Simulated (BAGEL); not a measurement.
# HF/STO-3G (density fitting with qzvpp-jkfit) run of AlHSClF (SMILES [F][Al]([SH])[Cl])

Aim: the vertical electron affinity of AlHSClF at HF/STO-3G (density fitting with qzvpp-jkfit), from 2 runs. 

The results are computed with BAGEL 1.2.2.

## 1. The system as given

AlHSClF has 5 atoms, charge 0, and is taken as a singlet. As SMILES, `[F][Al]([SH])[Cl]`. The shape is that of a PBE0-D4/def2-TZVP optimisation. This is one conformer, not always the lowest.

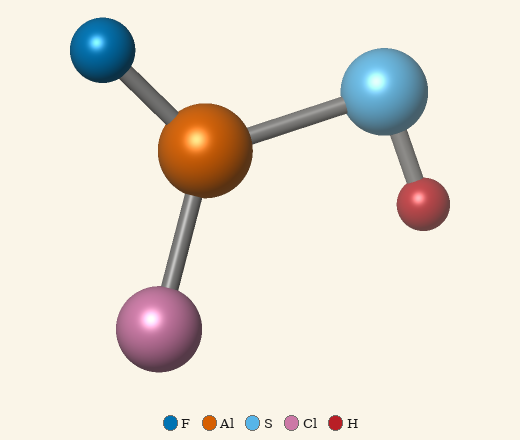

Viewed from a chosen angle; fluorine blue, aluminium orange, sulfur blue, chlorine pink, hydrogen red.

## 2. A single-point energy at HF/STO-3G (density fitting with qzvpp-jkfit)

input.json reads:

```json
{ "bagel" : [

{
  "title" : "molecule",
  "basis" : "sto-3g",
  "df_basis" : "qzvpp-jkfit",
  "angstrom" : "true",
  "geometry" : [
    { "atom" : "F", "xyz" : [      -1.074800,      -1.532300,       1.120000 ] },
    { "atom" : "Al", "xyz" : [      -0.434500,      -0.368700,       0.162600 ] },
    { "atom" : "S", "xyz" : [       1.608200,       0.228100,       0.503500 ] },
    { "atom" : "Cl", "xyz" : [      -1.607500,       0.476200,      -1.328000 ] },
    { "atom" : "H", "xyz" : [       1.558300,       1.123100,      -0.499600 ] }
  ]
},

{ "title" : "hf" },

{ "title" : "print", "file" : "orbitals.molden", "orbitals" : "true" }

]}
```

Command:

```
$ BAGEL_NUM_THREADS=1 BAGEL input.json > input.out
```

What it wrote:

```text
* using 1 threads per process

  ===============================================================
  ===============================================================

  *** Geometry ***

  { "atom" : "F", "xyz" : [     -2.031078,     -2.895627,      2.116493 ] },
  { "atom" : "Al", "xyz" : [     -0.821086,     -0.696742,      0.307269 ] },
  { "atom" : "S", "xyz" : [      3.039058,      0.431047,      0.951477 ] },
  { "atom" : "Cl", "xyz" : [     -3.037735,      0.899888,     -2.509556 ] },
  { "atom" : "H", "xyz" : [      2.944760,      2.122351,     -0.944107 ] },

  Number of auxiliary basis functions:      479

  Since a DF basis is specified, we compute 2- and 3-index integrals:
    o Being stored without compression. Storage requirement is 0.004 GB

  Number of basis functions:       33
  Number of electrons      :       56

    * METHOD: MOLECULE                             0.16

  *** RHF ***

  === Nuclear Repulsion ===
   245.3793436536

      * DIIS with orbital gradients will be used.

  === RHF iteration (sto-3g) ===
      0      -1185.45893736          0.01519598           0.03
      1      -1185.56269761          0.00365419           0.03
      2      -1185.56802811          0.00060814           0.03
      3      -1185.56830608          0.00012934           0.03
      4      -1185.56832073          0.00003777           0.03
      5      -1185.56832202          0.00000857           0.03
      6      -1185.56832209          0.00000120           0.03
      7      -1185.56832209          0.00000026           0.03
      8      -1185.56832209          0.00000007           0.03
      9      -1185.56832209          0.00000002           0.03
     10      -1185.56832209          0.00000001           0.03
    * SCF iteration converged.

    * Permanent dipole moment:
           (   -0.424863,     0.122266,    -0.339350) a.u.

    * METHOD: HF                                   0.45

    * METHOD: PRINT                                0.00

  ===============================================================
```

Wall time 0.78 s (1 thread of Arm Neoverse V2, shared host); peak memory 0.083 GiB.

## 3. The doublet anion at the same level

Changes to input.json since step 2:

```diff
@@ -6,3 +6,3 @@
   "df_basis" : "qzvpp-jkfit",
-  "angstrom" : "true",
+  "angstrom" : true,
   "geometry" : [
@@ -16,5 +16,13 @@
 
-{ "title" : "hf" },
+{
+  "title" : "uhf",
+  "charge" : -1,
+  "nopen" : 1
+},
 
-{ "title" : "print", "file" : "orbitals.molden", "orbitals" : "true" }
+{
+  "title" : "print",
+  "file" : "orbitals.molden",
+  "orbitals" : true
+}
```

Command:

```
$ BAGEL_NUM_THREADS=1 BAGEL input.json > input.out
```

What it wrote:

```text
* using 1 threads per process

  ===============================================================
  ===============================================================

  *** Geometry ***

  { "atom" : "F", "xyz" : [     -2.031078,     -2.895627,      2.116493 ] },
  { "atom" : "Al", "xyz" : [     -0.821086,     -0.696742,      0.307269 ] },
  { "atom" : "S", "xyz" : [      3.039058,      0.431047,      0.951477 ] },
  { "atom" : "Cl", "xyz" : [     -3.037735,      0.899888,     -2.509556 ] },
  { "atom" : "H", "xyz" : [      2.944760,      2.122351,     -0.944107 ] },

  Number of auxiliary basis functions:      479

  Since a DF basis is specified, we compute 2- and 3-index integrals:
    o Being stored without compression. Storage requirement is 0.004 GB

  Number of basis functions:       33
  Number of electrons      :       56

    * METHOD: MOLECULE                             0.16

  *** Open-shell HF ***

  === Nuclear Repulsion ===
   245.3793436536

      * DIIS with orbital gradients will be used.

  === UHF iteration (sto-3g) ===
      0      -1185.20165083          0.02460367           0.05
      1      -1185.27971581          0.00445477           0.05
      2      -1185.28268622          0.00103332           0.05
      3      -1185.28299415          0.00039384           0.07
      4      -1185.28309776          0.00010584           0.07
      5      -1185.28310673          0.00001453           0.07
      6      -1185.28310700          0.00000381           0.06
      7      -1185.28310706          0.00000228           0.06
      8      -1185.28310708          0.00000229           0.07
      9      -1185.28310708          0.00000230           0.07
     10      -1185.28310705          0.00000187           0.06
     11      -1185.28310700          0.00000055           0.06
     12      -1185.28310701          0.00000025           0.07
     13      -1185.28310701          0.00000010           0.06
     14      -1185.28310702          0.00000004           0.06
     15      -1185.28310702          0.00000002           0.06
     16      -1185.28310702          0.00000001           0.06
     17      -1185.28310702          0.00000001           0.06
    * SCF iteration converged.

    * S^2 (UHF) is 0.7567

    * Permanent dipole moment:
           (   -0.196490,     0.285552,    -0.408603) a.u.

    * METHOD: UHF                                  1.22

    * METHOD: PRINT                                0.00

  ===============================================================
```

Run time: 1.6 s. Hardware: 1 thread of Arm Neoverse V2, shared host; peak memory 0.083 GiB.

## 4. Results

At HF/STO-3G (density fitting with qzvpp-jkfit):

| quantity | value |
| --- | --- |
| singlet AlHSClF: total energy | -1185.56832 Eh |
| singlet AlHSClF: dipole moment | 1.42 D |
| singlet AlHSClF: HOMO energy | -7.75 eV |
| singlet AlHSClF: LUMO energy | 8.14 eV |
| singlet AlHSClF: HOMO–LUMO gap | 15.89 eV |
| doublet anion: total energy | -1185.28311 Eh |
| doublet anion: ⟨S²⟩ | 0.757 |
| vertical electron affinity (to the doublet anion) | -7.761 eV |

The anion lies 7.76 eV (179 kcal/mol) above the neutral: the electron isn't bound at this level, and such a value depends on the basis. Without diffuse functions anions come out too high. Hartree–Fock misses the correlation that binds many anions. In a minimal basis such a difference can be off by several eV, whatever the method.
